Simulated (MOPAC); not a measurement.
# Energy and gradient calculation of C2H4AlClO (charge −1)

- system: C2H4AlClO, charge −1, multiplicity 2
- method: PM6-D3H4X, ROHF, dispersion D3H4X, COSMO solvent water (MOPAC 23.2.5)

The geometry is that of the parent species in another charge or spin state. The geometry comes from this level: GFN2-xTB.

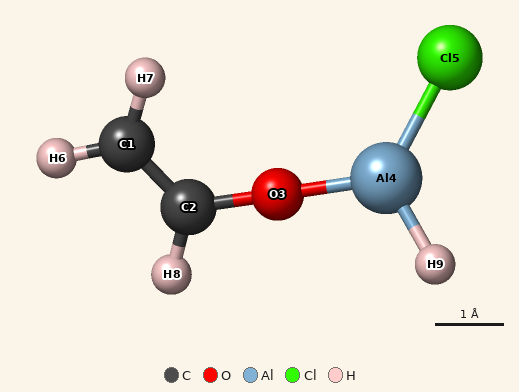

The structure as given in the input (ball-and-stick view, seen on its broad side; atoms are numbered from 1 in the order of the input). Sticks mark near contacts. Bond lengths as drawn: Al–Cl 2.02 Å, Al–H 1.51 Å, Al–O 1.65 Å, C–C 1.32 Å, C–H 1.07 to 1.08 Å and C–O 1.35 Å.

The input (mol.mop):
```
PM6-D3H4X RHF DOUBLET GRADIENTS EPS=78.4 1SCF CHARGE=-1 AUX(PRECISION=6) T=10M THREADS=1
PM6-D3H4X gradient

C    0.000000  1    0.000000  1    0.000000  1     0   0   0
C    1.320330  1    0.000000  1    0.000000  1     1   0   0
O    1.350259  1  123.858657  1    0.000000  1     2   1   0
Al   3.002329  1  123.451508  1    0.910505  1     2   1   3
Cl   2.022975  1  124.989434  1  270.730604  1     4   3   2
H    1.073738  1  120.866277  1  180.300805  1     1   2   3
H    1.076481  1  121.228427  1    0.181798  1     1   2   3
H    1.084673  1  122.357011  1  179.800419  1     2   1   3
H    1.509828  1  112.611080  1   91.100908  1     4   3   2
```

File mol.xyz:
```
9
PM6-D3H4X gradient
C     -0.546200     0.873600     1.543470
C     -0.561810    -0.254950     0.858340
O      0.037700    -0.415360    -0.340850
Al     0.811100    -0.603040    -1.788910
Cl     1.176020     0.884480    -3.110480
H     -1.035710     0.946360     2.496360
H     -0.042590     1.747680     1.167740
H     -1.063150    -1.146430     1.219500
H      1.224630    -2.032340    -2.045180
```

Launch command:
```bash
obabel mol.xyz -omopin -xk "PM6-D3H4X RHF DOUBLET GRADIENTS EPS=78.4 1SCF CHARGE=-1 AUX(PRECISION=6) T=10M THREADS=1" -O mol.mop
mopac mol.mop
```

Output:
```
MOPAC v23.2.5
PM6-D3H4X CALCULATION RESULTS

 *  PM6-D3H4   - CORRECT DISPERSION AND HYDROGEN BOND TERMS USING THE D3H4 METHOD
 *  DOUBLET    - SPIN STATE DEFINED AS A DOUBLET
 *  RHF        - RESTRICTED HARTREE-FOCK CALCULATION
 *
 *
 *
 *                 CHARGE ON SYSTEM = -1
 *
 *
 *
 *  EPS=78.4   - USE COSMO IMPLICIT SOLVATION MODEL
 *  1SCF       - DO 1 SCF AND THEN STOP
 *  THREADS=1  - MULTI-THREADING NOT USED
 *  AUX        - OUTPUT AUXILIARY INFORMATION
 *  GRADIENTS  - ALL GRADIENTS TO BE PRINTED
PM6-D3H4X RHF DOUBLET GRADIENTS EPS=78.4 1SCF CHARGE=-1 AUX(PRECISION=6) T=10M THREADS=1
 PM6-D3H4X gradient

  ATOM    CHEMICAL      BOND LENGTH      BOND ANGLE     TWIST ANGLE
 NUMBER    SYMBOL       (ANGSTROMS)      (DEGREES)       (DEGREES)
   (I)                     NA:I           NB:NA:I       NC:NB:NA:I       NA    NB    NC
     1       C          0.00000000  *    0.0000000  *    0.0000000  *     0     0     0
     2       C          1.32033000  *    0.0000000  *    0.0000000  *     1     0     0
     3       O          1.35025900  *  123.8586570  *    0.0000000  *     2     1     0
     4      Al          3.00232900  *  123.4515080  *    0.9105050  *     2     1     3
     5      Cl          2.02297500  *  124.9894340  *  -89.2693960  *     4     3     2
     6       H          1.07373800  *  120.8662770  * -179.6991950  *     1     2     3
     7       H          1.07648100  *  121.2284270  *    0.1817980  *     1     2     3
     8       H          1.08467300  *  122.3570110  *  179.8004190  *     2     1     3
     9       H          1.50982800  *  112.6110800  *   91.1009080  *     4     3     2

          CARTESIAN COORDINATES

    NO.       ATOM           X           Y           Z

     1         C          0.0000      0.0000      0.0000
     2         C          1.3203      0.0000      0.0000
     3         O          2.0726      1.1213      0.0000
     4        Al          2.9753      2.5047      0.0398
     5        Cl          2.3853      4.2962     -0.6914
     6         H         -0.5509     -0.9216      0.0048
     7         H         -0.5581      0.9205     -0.0029
     8         H          1.9008     -0.9162      0.0032
     9         H          4.3251      2.2987      0.6842

           Empirical Formula: C2 H4 O Al Cl  =     9 atoms

      MOLECULAR POINT GROUP   :   C1

 DOUBLET STATE CALCULATION

      THERE ARE   14 DOUBLY FILLED LEVELS

      RHF CALCULATION, NO. OF DOUBLY OCCUPIED LEVELS = 14

                       NO. OF SINGLY OCCUPIED LEVELS =    1

 -------------------------------------------------------------------------------
 PM6-D3H4X RHF DOUBLET GRADIENTS EPS=78.4 1SCF CHARGE=-1 AUX(PRECISION=6) T=10M THREADS=1
 PM6-D3H4X gradient

     1SCF WAS SPECIFIED, SO BFGS WAS NOT USED
     SCF FIELD WAS ACHIEVED

                              PM6-D3H4X CALCULATION

          FINAL HEAT OF FORMATION =        -94.01338 KCAL/MOL =    -393.35199 KJ/MOL
          VAN DER WAALS AREA      =        139.90 SQUARE ANGSTROMS

          DIELECTRIC ENERGY       =      -1780.31288 EV
          COSMO AREA              =        139.90 SQUARE ANGSTROMS
          COSMO VOLUME            =        128.21 CUBIC ANGSTROMS

          GRADIENT NORM           =        232.04517          =       77.34839 PER ATOM
          IONIZATION POTENTIAL    =          4.672981 EV          STATE:   1 DOUBLET A
          HOMO (SOMO) LUMO (EV)   =       -8.843 ( -1.486)  1.627
          NO. OF FILLED LEVELS    =         14
          AND NO. OF OPEN LEVELS  =          1
          MOLECULAR WEIGHT        =        106.4875         POINT GROUP:  C1

          MOLECULAR DIMENSIONS (Angstroms)

            Atom       Atom       Distance
            H     6   Cl     5     6.02762
            H     9    H     7     3.74436
            H     8    H     7     0.93024

          SCF CALCULATIONS        =          2

          WALL-CLOCK TIME         =      0.238 SECONDS
          COMPUTATION TIME        =      0.241 SECONDS

          LARGEST ATOMIC GRADIENTS

          Atom     Label                     Cartesian Gradients           Cartesian Coordinates       |Gradient|
                                           X          Y          Z        X          Y          Z

             4      Al                -102.492     89.767     30.022    2.97531    2.50468    0.03981    139.514
             3       O                  81.083    -96.808      0.000    2.07262    1.12127    0.00000    126.278
             5      Cl                 -88.746    -16.190     -3.648    2.38531    4.29624   -0.69141     90.284
             2       C                 -86.798      0.000      0.000    1.32033    0.00000    0.00000     86.798
             9       H                 -45.668    -23.450      5.077    4.32509    2.29874    0.68421     51.587
             8       H                  -4.008     -5.363     -1.787    1.90084   -0.91625    0.00319      6.930
             6       H                  -2.880     -5.094      1.008   -0.55087   -0.92165    0.00484      5.938
             7       H                  -2.000     -0.936      0.370   -0.55810    0.92050   -0.00292      2.239

       FINAL  POINT  AND  DERIVATIVES

   PARAMETER     ATOM    TYPE            VALUE        GRADIENT
      1          1  C    CARTESIAN X     0.000000     -0.000272  KCAL/ANGSTROM
      2          1  C    CARTESIAN Y     0.000000      0.000136  KCAL/ANGSTROM
      3          1  C    CARTESIAN Z     0.000000     -0.000003  KCAL/ANGSTROM
      4          2  C    BOND            1.320330    -86.798485  KCAL/ANGSTROM
      5          2  C    ANGLE           0.000000      0.000000  KCAL/RADIAN
      6          2  C    DIHEDRAL        0.000000      0.000000  KCAL/RADIAN
      7          3  O    BOND            1.350259     81.082877  KCAL/ANGSTROM
      8          3  O    ANGLE         123.858657    -96.808122  KCAL/RADIAN
      9          3  O    DIHEDRAL        0.000000      0.000000  KCAL/RADIAN
     10          4 Al    BOND            3.002329   -102.491983  KCAL/ANGSTROM
     11          4 Al    ANGLE         123.451508     89.766883  KCAL/RADIAN
     12          4 Al    DIHEDRAL        0.910505     30.022194  KCAL/RADIAN
     13          5 Cl    BOND            2.022975    -88.745602  KCAL/ANGSTROM
     14          5 Cl    ANGLE         124.989434    -16.190092  KCAL/RADIAN
     15          5 Cl    DIHEDRAL      270.730604     -3.647595  KCAL/RADIAN
     16          6  H    BOND            1.073738     -2.880166  KCAL/ANGSTROM
     17          6  H    ANGLE         120.866277     -5.094439  KCAL/RADIAN
     18          6  H    DIHEDRAL      180.300805      1.008121  KCAL/RADIAN
     19          7  H    BOND            1.076481     -2.000405  KCAL/ANGSTROM
     20          7  H    ANGLE         121.228427     -0.935632  KCAL/RADIAN
     21          7  H    DIHEDRAL        0.181798      0.369927  KCAL/RADIAN
     22          8  H    BOND            1.084673     -4.008234  KCAL/ANGSTROM
     23          8  H    ANGLE         122.357011     -5.362971  KCAL/RADIAN
     24          8  H    DIHEDRAL      179.800419     -1.786742  KCAL/RADIAN
     25          9  H    BOND            1.509828    -45.667701  KCAL/ANGSTROM
     26          9  H    ANGLE         112.611080    -23.449694  KCAL/RADIAN
     27          9  H    DIHEDRAL       91.100908      5.077031  KCAL/RADIAN

  ATOM    CHEMICAL      BOND LENGTH      BOND ANGLE     TWIST ANGLE
 NUMBER    SYMBOL       (ANGSTROMS)      (DEGREES)       (DEGREES)
   (I)                     NA:I           NB:NA:I       NC:NB:NA:I       NA    NB    NC
     1       C          0.00000000  *    0.0000000  *    0.0000000  *     0     0     0
     2       C          1.32033000  *    0.0000000  *    0.0000000  *     1     0     0
     3       O          1.35025900  *  123.8586570  *    0.0000000  *     2     1     0
     4      Al          3.00232900  *  123.4515080  *    0.9105050  *     2     1     3
     5      Cl          2.02297500  *  124.9894340  *  -89.2693960  *     4     3     2
     6       H          1.07373800  *  120.8662770  * -179.6991950  *     1     2     3
     7       H          1.07648100  *  121.2284270  *    0.1817980  *     1     2     3
     8       H          1.08467300  *  122.3570110  *  179.8004190  *     2     1     3
     9       H          1.50982800  *  112.6110800  *   91.1009080  *     4     3     2

                             CARTESIAN COORDINATES

   1    C        0.000000000     0.000000000     0.000000000
   2    C        1.320330000     0.000000000     0.000000000
   3    O        2.072621469     1.121274682     0.000000000
   4   Al        2.975306915     2.504684873     0.039806075
   5   Cl        2.385310985     4.296236786    -0.691408256
   6    H       -0.550866383    -0.921648581     0.004838734
   7    H       -0.558103006     0.920501954    -0.002920738
   8    H        1.900839555    -0.916249959     0.003191628
   9    H        4.325090205     2.298736487     0.684205734

           Empirical Formula: C2 H4 O Al Cl  =     9 atoms

      MOLECULAR POINT GROUP   :   C1

                  EIGENVALUES
 -27.83305 -26.68616 -25.30411 -20.35642 -17.20028 -15.31577 -14.55746 -13.39315
 -12.90379 -12.30602 -11.59232 -11.25794  -9.89975  -8.84325  -1.48608   1.62701
   2.53610   3.16684   6.04922   6.33883   6.51369   6.74773   7.31865   7.55237
  92.06521  92.24483  92.88446  92.89347  93.31803 111.38088 111.86947 112.44448
 112.98253 114.15036

              NET ATOMIC CHARGES AND DIPOLE CONTRIBUTIONS

  ATOM NO.   TYPE          CHARGE      No. of ELECS.   s-Pop       p-Pop       d-Pop
    1          C          -0.714147        4.7141     1.10967     3.60448
    2          C           0.239251        3.7607     1.12922     2.63153
    3          O          -0.679932        6.6799     1.77132     4.90861
    4         Al           0.320589        2.6794     1.19309     1.44254     0.04379
    5         Cl          -0.439703        7.4397     1.98686     5.44915     0.00370
    6          H           0.156742        0.8433     0.84326
    7          H           0.165731        0.8343     0.83427
    8          H           0.076528        0.9235     0.92347
    9          H          -0.125058        1.1251     1.12506
 DIPOLE           X         Y         Z       TOTAL
 POINT-CHG.     1.413     0.233     0.087     1.435
 HYBRID        -0.180     0.426     0.296     0.549
 SUM            1.233     0.659     0.383     1.449

          ATOMIC ORBITAL ELECTRON POPULATIONS

     Atom    s        px        py        pz      x^2-y^2     xz        z^2       yz        xy
    1  C   1.10967   1.08582   1.15502   1.36364
    2  C   1.12922   0.93272   0.91157   0.78725
    3  O   1.77132   1.70266   1.44222   1.76373
    4 Al   1.19309   0.61801   0.47355   0.35098   0.01375   0.00574   0.00498   0.00752   0.01180
    5 Cl   1.98686   1.92673   1.64100   1.88142   0.00134   0.00022   0.00044   0.00090   0.00080
    6  H   0.84326
    7  H   0.83427
    8  H   0.92347
    9  H   1.12506

 *                    *
 * JOB ENDED NORMALLY *
 *                    *

 TOTAL JOB TIME:             0.25 SECONDS

 == MOPAC DONE ==
```

Key numbers:

```json
{"quantity": "outcome", "value": "converged"}
{"quantity": "heat of formation", "value": "−94.01 kcal/mol"}
{"quantity": "basis functions", "value": "34"}
{"quantity": "hardware", "value": "1 thread of Arm Neoverse N1, 98 GiB of memory available, shared host"}
{"quantity": "peak memory", "value": "0.12 GiB"}
```

Notes:

MOPAC's energies along a path are heats of formation.
